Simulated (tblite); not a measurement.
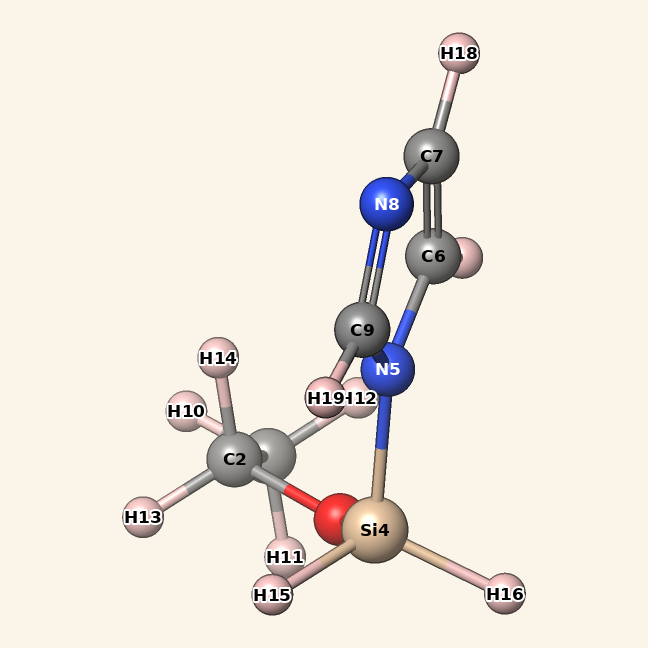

O3 lies behind Si4. The molecule seen a little off the Si4–O3 bond, Si4 in front. Distant atoms are faded towards the background colour. The computed structure is the end point of a GFN2-xTB optimisation. A GFN2-xTB frequency run at this geometry shows a minimum.

What is the torsion angle N5–Si4–O3–C2? The sign is positive where the front bond must turn clockwise to cover the back bond.

Answer. −57°, synclinal (gauche).

Time and hardware: the GFN2-xTB harmonic vibrations run behind this (19 atoms in its input) needed 1.7 s (wall time) on one thread of AMD EPYC, with a peak memory of 0.18 GiB. The host was shared with other jobs, which can slow a run.
